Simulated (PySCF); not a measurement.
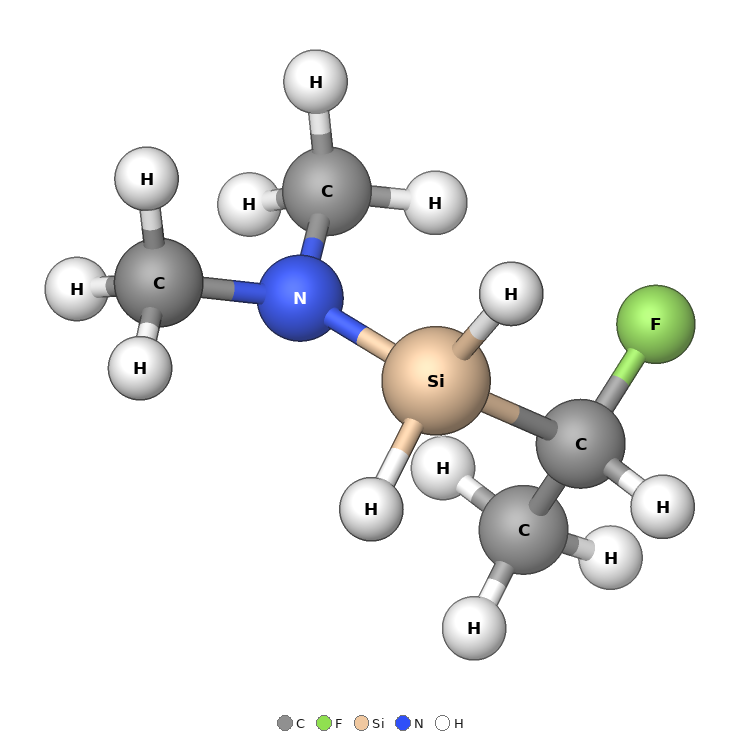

Computed geometry: GFN2-xTB optimisation. No frequency run is at hand to confirm it as a minimum. Level of theory: PBE0/def2-SVPD, gas phase (PySCF 2.14.0). Excitations: vertical, linear response.

Predict the main results.

The species is C4H12FNSi (`C[C@@H](F)[SiH2]N(C)C`).
- dipole moment: 1.60 D
- HOMO energy (Kohn–Sham orbital): −6.42 eV
- LUMO energy (Kohn–Sham orbital): 0.50 eV
- HOMO–LUMO gap: 6.92 eV
- mean static polarisability: 85.2 bohr³
- lowest vertical singlet excitation: 5.65 eV
- its oscillator strength: 0.008
- brightest of the 8 lowest singlets: 6.38 eV
- its oscillator strength: 0.04

The geometry is semi-empirical. Around Si such bond lengths and angles can be off by a tenth of an ångström or more and by several degrees, and values that hang on the shape move with them.

The TDDFT PBE0/def2-SVPD run behind this (19 atoms in its input) needed 55 s of wall time on one thread of Arm Neoverse V1, with a peak memory of 1 GiB. The host was shared, so the time is rough.
